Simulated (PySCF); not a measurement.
```xyz
13

C    -2.4187   -0.5339   -0.0848
C    -0.9939   -0.0323   -0.0397
P    -0.8500    1.7018   -0.1595
C     0.8437    2.0581   -0.1142
P     2.2983    1.1408    0.0234
C     1.7523   -0.5221    0.1286
C     2.8132   -1.4429    0.2531
N     3.6790   -2.1910    0.3535
P     0.1851   -1.3053    0.1159
H    -3.1242    0.2901    0.0170
H    -2.6188   -1.0334   -1.0341
H    -2.6070   -1.2563    0.7095
H     1.0367    3.1269   -0.1864
```

Geometry: GFN2-xTB.

All numbers below come from PBE0/def2-SVPD, SCF density, gas phase in PySCF.

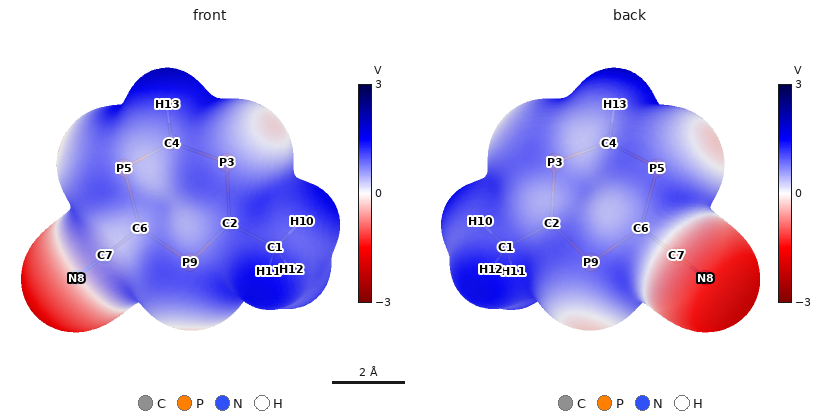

C5H4NP3 (SMILES Cc1pcpc(C#N)p1). The electrostatic potential painted on the density surface at 0.004 e/bohr³, seen from the front and from behind; red is negative and blue positive.

Question: Which sites attract a positive test charge, and which a negative one?

Answer: A positive charge is drawn to the negative regions and a negative charge to the positive ones. The most negative region (about −2.0 V) lies over N8, the most positive (about +1.9 V) over H13. N8 is a likely acceptor of a hydrogen bond.

Question: How polar is the molecule by this calculation?

Answer: Its dipole moment is 5.15 D.

Run time: the TDDFT PBE0/def2-SVPD run behind this (13 atoms in its input) took 60 s (wall time) on one thread of Arm Neoverse V1, with a peak memory of 0.95 GiB. The host was shared, so the time is rough.
